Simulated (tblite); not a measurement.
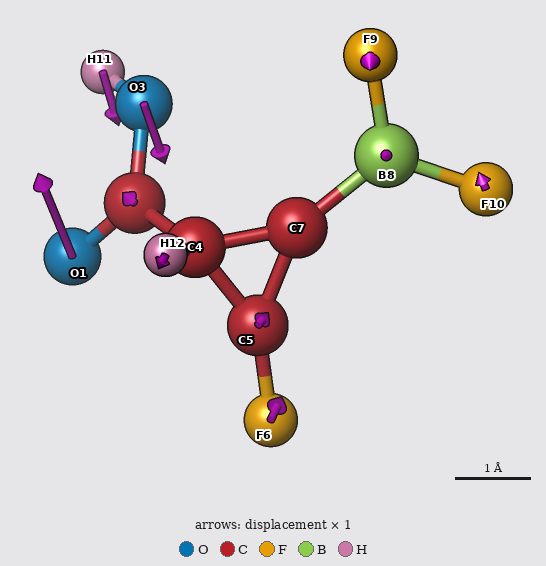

A relaxation of C4H2BF3O2. The starting structure is drawn; purple arrows show the displacements, at their true length. The two geometries are superimposed by the best rigid fit.

Style: ball-and-stick. Shown at a tilt.

Method: GFN2-xTB geometry optimisation, gas phase in tblite 0.8.0. 

Atoms of which element are displaced furthest, and by how much?

Oxygen: up to 1.65 Å, against 0.89 Å for hydrogen.

Describe the change and its energy.

The atom that moves furthest after the best rigid fit is an O atom (1.65 Å). Largest moves by element: O 1.65 Å, H 0.89 Å, F 0.55 Å, C 0.31 Å, B 0.14 Å. Some distances before and after: C–C 1.403 → 1.554 Å, C–C 1.456 → 1.305 Å, B–F 1.451 → 1.315 Å, C–O 1.276 → 1.200 Å. Bond angles that change, for instance: C–O–H 122.0° → 110.0°, C–C–C 62.1° → 50.9°, C–C–C 58.4° → 67.5°. Among other motions, torsion angles change about C–C by about 85°. Over 95 geometry steps the energy falls by 2.375 eV.

Timing: the GFN2-xTB geometry optimisation behind this (12 atoms in its input) took 0.6 s (wall time) on one thread of Arm Neoverse V1, with a peak memory of 0.18 GiB. The host was shared with other jobs, which can slow a run.
